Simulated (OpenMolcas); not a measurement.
# BClO (boron chloride oxide), step by step

Wanted: the energy (UHF/STO-3G), then a single-point energy (CASSCF(6,6)/STO-3G), then the energy (CASPT2(6,6)/STO-3G), then a single-point energy (SC-NEVPT2(6,6)/STO-3G) of BClO (boron chloride oxide). 

Program for the calculation: OpenMolcas 26.06.

2 further runs of the same task are left out: 1 for a known fault of the program, 1 set aside as unsound or not needed.

## 1. The structure to begin with

BClO has 3 atoms, charge 0, and is taken as a singlet. As SMILES, `O=BCl`. The B2–Cl3 distance was set to 2.868 Å, away from the relaxed value. At this shape a bond of the SMILES string is far longer than usual.

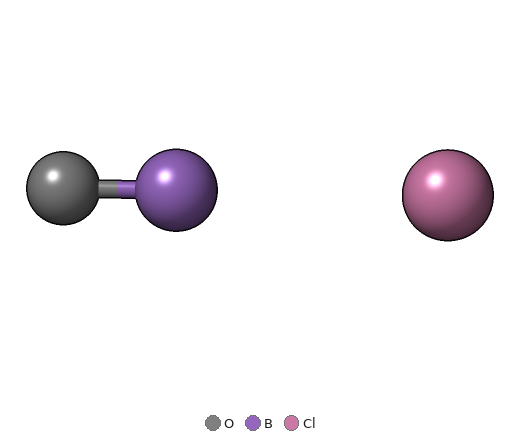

The structure, seen from a chosen angle (oxygen grey, boron purple, chlorine pink).

## 2. A single-point energy at UHF/STO-3G (run 1)

geom.xyz reads:

```xyz
3

O      1.953877     1.160789     1.201454
B      1.047397     0.621209     0.643934
Cl    -1.132640    -0.672810    -0.696460
```

step1.inp reads:

```
&GATEWAY
 BASLIB=$CurrDir
 COORD=geom.xyz
 BASIS=STO-3G
 GROUP=NoSym

&SEWARD

&SCF
 UHF
 SCRAMBLE=0.25
 PRORBITALS=1 1
```

The basis set STO-3G is read from a file made from the Basis Set Exchange's data (not shown).

Started as:

```bash
$ export MOLCAS_MEM=1860
$ pymolcas step1.inp > step1.log
```

Standard output, shortened:

```text
--- Start Module: gateway ---
[...]
--- Stop Module: gateway /rc=_RC_ALL_IS_WELL_ ---
--- Start Module: seward ---
[...]
      Basis functions           19
--- Stop Module: seward /rc=_RC_ALL_IS_WELL_ ---
--- Start Module: scf ---
[...]
       Convergence after  31 Iterations
[...]
::    Total SCF energy                               -552.7236858268
[...]
      Total spin, S                                     0.6473274500
[...]
      Total electronic charge=   30.000000
      Total            charge=   -0.000000
[...]
      Dipole Moment (debye):
      Origin of the operator (angstrom)=    0.0512    0.0303    0.0315
                   X= -9.4212E-01               Y= -5.6133E-01               Z= -5.7950E-01           Total=  1.2404E+00
      Quadrupole Moment (debye*angstrom):
[...]
--- Stop Module: scf /rc=_RC_ALL_IS_WELL_ ---
[...]
```

Run time: 1.7 s. Hardware: 1 thread of Arm Neoverse V2, shared host; peak memory 0.37 GiB.

## 3. A single-point energy at CASSCF(6,6)/STO-3G (run 2)

geom.xyz is that of step 2.

step2.input reads:

```
* BClO CASSCF
>>> EXPORT MOLCAS_PRINT=2

&GATEWAY
  BasLib=$CurrDir
  Coord=geom.xyz
  Basis=STO-3G
  Group=NoSym

&SEWARD

&RASSCF
  FileOrb=$CurrDir/step1.UnaOrb
  Spin=1
  Nactel=6 0 0
  Inactive=12
  Ras2=6
  OrbListing=Nothing
  OrbAppear=Compact
```

The basis set STO-3G is read from a file made from the Basis Set Exchange's data (not shown).

Started as:

```bash
$ export MOLCAS_MEM=1860
$ pymolcas step2.input > step2.log
```

Standard output, shortened:

```text
--- Start Module: gateway ---
[...]
--- Stop Module: gateway /rc=_RC_ALL_IS_WELL_ ---
--- Start Module: seward ---
[...]
      Basis functions           19
--- Stop Module: seward /rc=_RC_ALL_IS_WELL_ ---
--- Start Module: rasscf ---
[...]
      Number of active orbitals                  6
[...]
      Spin quantum number                      0.0
[...]
      Active orbitals                            6
[...]
      Number of CSFs                           175
[...]
      Number of root(s) required                 1
[...]
      Convergence after 11 iterations
[...]
      printout of CI-coefficients larger than  0.05 for root  1
      energy=    -552.818510
      conf/sym  111111     Coeff  Weight
             1  222000  -0.84821 0.71946
            11  220200   0.44168 0.19508
            18  2udud0   0.09763 0.00953
            26  u2du0d  -0.09763 0.00953
            31  202020   0.11426 0.01305
            39  ud20ud  -0.10136 0.01027
[...]
      Natural orbitals and occupation numbers for root  1
      sym 1:   1.924105   1.924105   1.559735   0.440191   0.075932   0.075932
      ************************************************************************************************************************
      *                                                    Final results                                                     *
[...]
::    RASSCF root number  1 Total energy:   -552.81850985
[...]
      Total electronic charge=   30.000000
      Total            charge=   -0.000000
[...]
      Dipole Moment (debye):
      Origin of the operator (angstrom)=    0.0512    0.0303    0.0315
                   X= -3.0977E-01               Y= -1.8539E-01               Z= -1.9063E-01           Total=  4.0825E-01
      Quadrupole Moment (debye*angstrom):
[...]
--- Stop Module: rasscf /rc=_RC_ALL_IS_WELL_ ---
[...]
```

It took 1.6 s on 1 thread of Arm Neoverse V2, shared host; peak memory 0.37 GiB.

## 4. The energy at CASPT2(6,6)/STO-3G (run 3)

geom.xyz is that of step 3.

step3.inp reads:

```
&GATEWAY
 BasLib = $CurrDir
 Coord = geom.xyz
 Basis = STO-3G
 Group = NoSym

&SEWARD

&RASSCF
 FileOrb = $CurrDir/step2.RasOrb
 Spin = 1
 Nactel = 6 0 0
 Inactive = 12
 Ras2 = 6
 OrbListing = Nothing
 OrbAppear = Compact

&CASPT2
 Imaginary = 0.1
 Frozen = 7
```

The basis set STO-3G is read from a file made from the Basis Set Exchange's data (not shown).

Started as:

```bash
$ export MOLCAS_MEM=1860
$ pymolcas step3.inp > step3.log
```

Standard output:

```text
--- Start Module: gateway ---

                                              &GATEWAY

                       available to each process: 1.9 GB of memory, 1 thread

 Basis Set     1 Label: O.STO-3G
 Basis set is read from library:.
 basistype.tbl is not found

 Basis Set     2 Label: B.STO-3G
 Basis set is read from library:.
 basistype.tbl is not found

 Basis Set     3 Label: CL.STO-3G
 Basis set is read from library:.
 basistype.tbl is not found

++    Symmetry information:
      ---------------------

                    Character Table for C1

                             E
                    a        1  x, y, xy, Rz, z, xz, Ry, yz, Rx, I
--

++    Basis set information:
      ----------------------

      Basis set label: O.STO-3G.........

      Electronic valence basis set:
      ------------------
      Associated Effective Charge   8.000000 au
      Associated Actual Charge      8.000000 au
      Nuclear Model: Point charge

      Shell  nPrim  nBasis  Cartesian Spherical Contaminant
         s       6       2        X
         p       3       1        X

      Basis set label: B.STO-3G.........

      Electronic valence basis set:
      ------------------
      Associated Effective Charge   5.000000 au
      Associated Actual Charge      5.000000 au
      Nuclear Model: Point charge

      Shell  nPrim  nBasis  Cartesian Spherical Contaminant
         s       6       2        X
         p       3       1        X

      Basis set label: CL.STO-3G.........

      Electronic valence basis set:
      ------------------
      Associated Effective Charge  17.000000 au
      Associated Actual Charge     17.000000 au
      Nuclear Model: Point charge

      Shell  nPrim  nBasis  Cartesian Spherical Contaminant
         s       9       3        X
         p       6       2        X
--

++    Molecular structure info:
      -------------------------

                    ************************************************
                    **** Cartesian Coordinates / bohr, angstrom ****
                    ************************************************

     Center  Label                x              y              z                     x              y              z
        1      O1               3.692292       2.193573       2.270419              1.953877       1.160789       1.201454
        2      B2               1.979293       1.173915       1.216859              1.047397       0.621209       0.643934
        3      CL3             -2.140379      -1.271427      -1.316119             -1.132640      -0.672810      -0.696460

                    ***************************************
                    *    InterNuclear Distances / bohr    *
                    ***************************************

               1 O1            2 B2            3 CL3
    1 O1       0.000000
    2 B2       2.254785        0.000000
    3 CL3      7.673952        5.419167        0.000000

                    *******************************************
                    *    InterNuclear Distances / angstrom    *
                    *******************************************

               1 O1            2 B2            3 CL3
    1 O1       0.000000
    2 B2       1.193181        0.000000
    3 CL3      4.060880        2.867700        0.000000
--

            Nuclear Potential Energy             51.14740311 au

--- Stop Module: gateway /rc=_RC_ALL_IS_WELL_ ---

--- Start Module: seward ---

                                              &SEWARD

                       available to each process: 1.9 GB of memory, 1 thread

               SEWARD will generate:
                  Multipole Moment integrals up to order  2
                  Kinetic Energy integrals
                  Nuclear Attraction integrals (point charge)
                  One-Electron Hamiltonian integrals
                  Velocity integrals
                  Orbital angular momentum around (  0.0968   0.0573   0.0595 )
                  Velocity quadrupole around (  0.0968   0.0573   0.0595 )
                  Two-Electron Repulsion integrals

                   Integrals are discarded if absolute value <: 1.00E-14
                   Integral cutoff threshold is set to       <: 1.00E-16

            Nuclear Potential Energy             51.14740311 au

      Basis set specifications :
      Symmetry species         a
      Basis functions           19

--- Stop Module: seward /rc=_RC_ALL_IS_WELL_ ---

--- Start Module: rasscf ---

                                              &RASSCF

                       available to each process: 1.9 GB of memory, 1 thread

      Header of the ONEINT file:
      --------------------------

      OrdInt status: non-squared

      Cartesian coordinates in angstrom:
      -----------------------------------------------------
      No.  Label        X            Y            Z
      -----------------------------------------------------
       1   O1         1.95387700   1.16078900   1.20145400
       2   B2         1.04739700   0.62120900   0.64393400
       3   CL3       -1.13264000  -0.67281000  -0.69646000
      -----------------------------------------------------
      Nuclear repulsion energy =   51.14740311

++    Wave function specifications:
      -----------------------------

      Number of closed shell electrons          24
      Number of electrons in active shells       6
      Max number of holes in RAS1 space          0
      Max nr of electrons in RAS3 space          0
      Number of inactive orbitals               12
      Number of active orbitals                  6
      Number of secondary orbitals               1
      Spin quantum number                      0.0
      State symmetry                             1
--

++    Orbital specifications:
      -----------------------

      Symmetry species                           1
                                                 a
      Frozen orbitals                            0
      Inactive orbitals                         12
      Active orbitals                            6
      RAS1 orbitals                              0
      RAS2 orbitals                              6
      RAS3 orbitals                              0
      Secondary orbitals                         1
      Deleted orbitals                           0
      Number of basis functions                 19
--

++    CI expansion specifications:
      ----------------------------

      Number of CSFs                           175
      Number of spin combinations              210
      Number of determinants                   400
      Number of root(s) required                 1
      Root chosen for geometry opt.              1
      CI root used                               1

      highest root included in the CI            1
      max. size of the explicit Hamiltonian    175
--

++    Optimization specifications:
      ----------------------------

      RASSCF algorithm: Conventional
      Maximum number of macro iterations       200
      Maximum number of SX iterations          100
      Threshold for RASSCF energy            1.000E-08
      Threshold for max MO rotation          1.000E-01
      Threshold for max BLB element          1.000E-04
      Level shift parameter                  5.000E-01
      Make Quasi-Newton update
--

      The MO-coefficients are taken from the file:
      step2.RasOrb
      Title: RASSCF average (pseudo-natural) orbitals

      Total molecular charge    0.00

      ************************************************************************************************************************
      *                                            Wave function control section                                             *
      ************************************************************************************************************************

                                         RASSCF iterations: Energy and convergence statistics
                                         ----------------------------------------------------

          iter iter root      energy       change     param      element    value   shift minimum  type update hh:mm:ss
 Nr of preliminary CI iterations:   1
        1   1    3    1  -552.81850985    0.00E+00   6.51E-06   10  19 1  3.10E-06   0.23   0.00    SX    NO    0:00:00
        2   1    3    1  -552.81850985   -4.77E-11   2.81E-06   10  15 1  1.15E-06   0.23   0.00    SX    NO    0:00:00
        3   1    3    1  -552.81850985   -1.38E-11   1.91E-06   11  16 1  9.52E-07   0.23   0.00    SX    NO    0:00:00
        4   1    3    1  -552.81850985   -9.32E-12  -1.80E-06   11  16 1  8.99E-07   0.23   0.00    SX    NO    0:00:00
      Convergence after  4 iterations
        5   1    3    1  -552.81850985   -4.77E-12  -1.80E-06   11  16 1  8.49E-07   0.23   0.00    SX    NO    0:00:00

      ************************************************************************************************************************
                                                      Wave function printout:
                       occupation of active orbitals, and spin coupling of open shells (u,d: Spin up or down)
      ************************************************************************************************************************

      Note: transformation to natural orbitals
      has been made, which may change the order of the CSFs.

      printout of CI-coefficients larger than  0.05 for root  1
      energy=    -552.818510
      conf/sym  111111     Coeff  Weight
             1  222000  -0.84821 0.71946
            11  220200   0.44168 0.19508
            18  2udud0   0.09764 0.00953
            26  u2du0d  -0.09764 0.00953
            31  202020   0.11426 0.01306
            39  ud20ud  -0.10138 0.01028
            46  022002   0.11426 0.01306
            55  uu20dd  -0.09642 0.00930
           120  200220  -0.06017 0.00362
           127  ud02ud   0.05349 0.00286
           135  020202  -0.06017 0.00362
           157  uu02dd   0.05022 0.00252

      Natural orbitals and occupation numbers for root  1
      sym 1:   1.924105   1.924105   1.559737   0.440189   0.075932   0.075932

      ************************************************************************************************************************
      *                                                    Final results                                                     *
      ************************************************************************************************************************

++    Final optimization conditions:
      ------------------------------

      Average CI energy                            -552.81850985
      RASSCF energy for state  1                   -552.81850985
      Super-CI energy                                -0.00000000
      RASSCF energy change                           -0.00000000
      Max change in MO coefficients              -1.691E-06
      Max non-diagonal density matrix element    -1.804E-06
      Maximum BLB matrix element                  8.494E-07
      (orbital pair  11,  16 in symmetry   1)
      Norm of electronic gradient            1.085E-06
--

      Final state energy(ies):
      ------------------------

::    RASSCF root number  1 Total energy:   -552.81850985
      Von Neumann Entropy (Root   1) =  1.22610

      Mulliken population analysis for root number:  1
      -----------------------------------------------

++    Molecular charges:
      ------------------

      Mulliken charges per centre
      ---------------------------

                O1      B2      CL3
      Total    8.1933  4.7591 17.0477

      N-E     -0.1933  0.2409 -0.0477

      Total electronic charge=   30.000000

      Total            charge=   -0.000000
--

      Expectation values of various properties for root number:  1
      -----------------------------------------------------------

++    Molecular properties:
      ---------------------

      Charge (e):
                      =   -0.0000
      Dipole Moment (debye):
      Origin of the operator (angstrom)=    0.0512    0.0303    0.0315
                   X= -3.0976E-01               Y= -1.8538E-01               Z= -1.9062E-01           Total=  4.0823E-01
      Quadrupole Moment (debye*angstrom):
      Origin of the operator (angstrom)=    0.0512    0.0303    0.0315
                  XX= -2.2585E+01              XY= -1.3311E+00              XZ= -1.3754E+00              YY= -2.1141E+01
                  YZ= -8.1864E-01              ZZ= -2.1195E+01
      In traceless form (debye*angstrom)
                  XX= -1.4174E+00              XY= -1.9966E+00              XZ= -2.0631E+00              YY=  7.4892E-01
                  YZ= -1.2280E+00              ZZ=  6.6843E-01
--

      Average orbitals are written to the RASORB file
      Natural orbitals for root   1 are written to the RASORB.1 file
      Spin density orbitals for root   1 are written to the SPDORB.1 file

--- Stop Module: rasscf /rc=_RC_ALL_IS_WELL_ ---

--- Start Module: caspt2 ---

                                              &CASPT2

                       available to each process: 1.9 GB of memory, 1 thread

 ###############################################################################
 ###    WARNING: User changed nr of frozen orbitals.                         ###
 ###############################################################################

++    Wave function specifications:
      -----------------------------

      Number of closed shell electrons          10
      Number of electrons in active shells       6
      Max number of holes in RAS1 space          0
      Max number of electrons in RAS3 space      0
      Number of inactive orbitals                5
      Number of active orbitals                  6
      Number of secondary orbitals               1
      Spin quantum number                      0.0
      State symmetry                             1
      Number of CSFs                           175
      Number of CASSCF root(s) available         1
      CASPT2 state passed to geometry opt.       1
      A file JOBMIX will be created
      This is a CASSCF or RASSCF reference function
--

++    Orbital specifications:
      -----------------------

      Symmetry species                           1
                                                 a
      Frozen orbitals                            7
      Inactive orbitals                          5
      Active orbitals                            6
      Secondary orbitals                         1
      Deleted orbitals                           0
      Number of basis functions                 19
--

++    CASPT2 specifications:
      ----------------------

      Type of calculation                        SS-CASPT2
      Fock operator                              state-specific
      IPEA shift                                 0.25
      Real shift                                 0.00
      Imaginary shift                            0.10
      The input orbitals will be transformed to quasi-canonical
--

--------------------------------------------------------------------------------
 Estimated memory requirements:
  POLY3 :                   262414
  RHS:                      275884
  SIGMA :                   254320
  PRPCTL:                        0
 Available workspace:    232487074

++ CASPT2 computation for group   1

********************************************************************************
 Multi-State initialization phase begins for group   1
--------------------------------------------------------------------------------
********************************************************************************
 Compute H0 matrices for state    1
--------------------------------------------------------------------------------
--------------------------------------------------------------------------------
 H0 matrices have been computed.

********************************************************************************
  CASPT2 EQUATION SOLUTION
--------------------------------------------------------------------------------
 Invalid disk address                    -8
 I/O error in DaFile_checkarg
 Unit =                    45

--- Stop Module: caspt2 /rc=-6 ---

.########################.
.# Non-zero return code #.
.########################.

    Timing: Wall=1.24 User=1.00 System=0.24
```

It took 1.4 s on 1 thread of Arm Neoverse V2, shared host; peak memory 0.37 GiB.

The run ended with an error.

(Part 1 of 2 ends here.)
